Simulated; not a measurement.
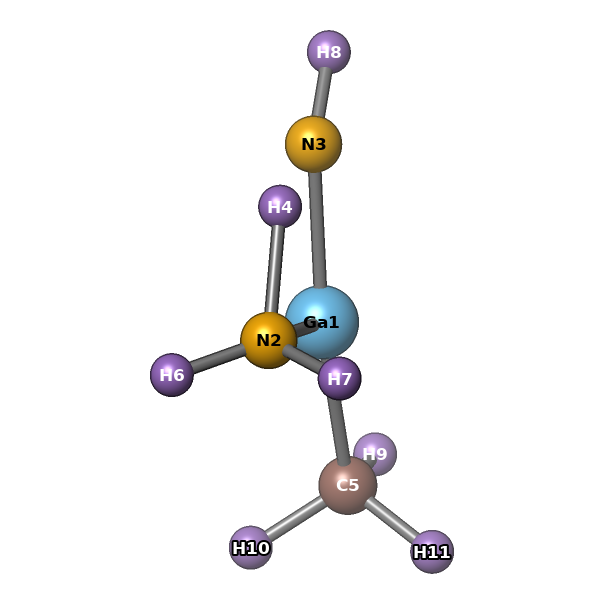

The picture comes from a calculation with the program.

Ga1 lies behind N2. The molecule seen a little off the N2–Ga1 bond, N2 in front. Depth is shown by fading: the farther an atom, the more it takes the colour of the background. Geometry: start.

Question: What is the torsion angle H4–N2–Ga1–N3? The sign is positive where the front bond must turn clockwise to cover the back bond.

Answer: 0°, synperiplanar (eclipsed).

Run time: a run of the PBE0-D4/def2-SVP calculation behind this (11 atoms in its input) took 64 s of wall time on 4 threads of Arm Neoverse V2. The host was shared with other jobs. The program was a development build.
